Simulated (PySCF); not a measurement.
# OsNOH: frequency calculation

- system: OsNOH
- method: RKS-based PBE0, Os def2-TZVP with ECP60, N def2-TZVP, O def2-TZVP, H def2-TZVP; non-relativistic Hamiltonian with a scalar-relativistic core potential; density fitting (PySCF 2.14.0)

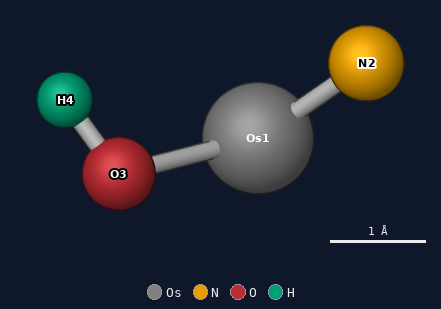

Figure 1. The input geometry (ball-and-stick view, seen at a tilt; atoms are numbered from 1 in the order of the input). Sticks mark near contacts. Bond lengths as drawn: H–O 0.97 Å, N–Os 1.61 Å and O–Os 1.87 Å.

## Input file
```python
from pyscf import gto, scf, dft
mol = gto.M(atom='''
Os     0.040157     0.004688    -0.138136
N      1.331021     0.025838     0.818730
O     -1.533549    -0.121617     0.863251
H     -1.783009     0.739568     1.226557''',
    basis={'Os': 'def2-TZVP', 'N': 'def2-TZVP', 'O': 'def2-TZVP', 'H': 'def2-TZVP'},
    ecp={'Os': 'def2-TZVP'},
    charge=0, spin=0)
mf = dft.RKS(mol, xc='PBE0')
mf.grids.atom_grid = (75, 302)
aux = {'Os': 'def2-universal-JKFIT', 'N': 'def2-universal-JKFIT', 'O': 'def2-universal-JKFIT', 'H': 'def2-universal-JKFIT'}
mf = mf.density_fit(auxbasis=aux)
mf.conv_tol = 1e-09
mf.diis_space = 10
mf.max_cycle = 60
mf.verbose = 4
mf.kernel()
```

The script is an equivalent of the set-up of the self-consistent field. The run itself was carried out by a driver, which started from the orbitals of the step before it where there was one and computed the further properties.

Command:
```bash
OMP_NUM_THREADS=2 python axn.py task.json out
```

## Output
```
init E= -221.10078821622
  HOMO = -0.235603436341832  LUMO = -0.133203646525601  gap/eV = 2.78644
cycle= 1 E= -221.100788216217  delta_E= 2.9e-12  |g|= 5.42e-06  |ddm|= 8.76e-06
  HOMO = -0.235604808592282  LUMO = -0.133204683988684  gap/eV = 2.78645
Extra cycle  E= -221.100788216176  delta_E= 4.1e-11  |g|= 1.6e-05  |ddm|= 1.37e-05
converged SCF energy = -221.100788216176
```

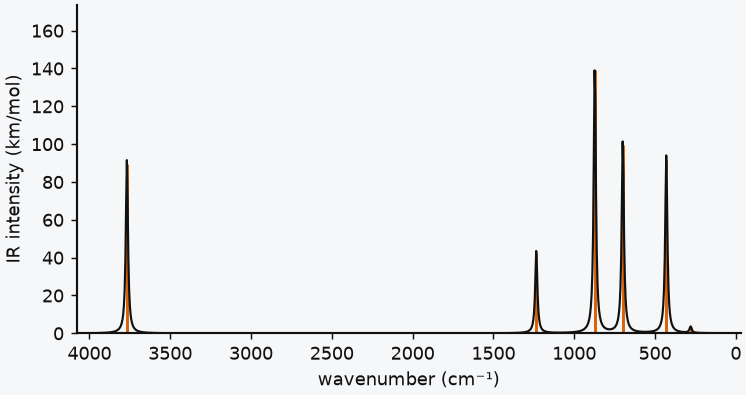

Figure 2. Harmonic infrared spectrum, unscaled: sticks (degenerate modes added up, dark ones marked on the axis) with a Lorentzian envelope of 16 cm⁻¹ full width, scaled to the tallest stick. 6 modes from 280 to 3768 cm⁻¹, none imaginary. The strongest line is at 873 cm⁻¹ (139 km/mol). All modes, in cm⁻¹ (km/mol): 280 (3.3), 431 (92), 700 (100), 873 (139), 1235 (43), 3768 (89).

## Key numbers

```csv
quantity,value
outcome,converged
total energy,−221.100788 hartree
HOMO,−6.41 eV
LUMO,−3.62 eV
zero-point energy,0.016599 hartree
dipole moment,2.50 D
"wavenumbers, lowest and highest",280 and 3768 cm⁻¹
hardware,"2 threads of Arm Neoverse N1, 60 GiB of memory available, shared host"
wall time,1.9 min (CPU time 3.4 min)
peak memory,1.2 GiB
```
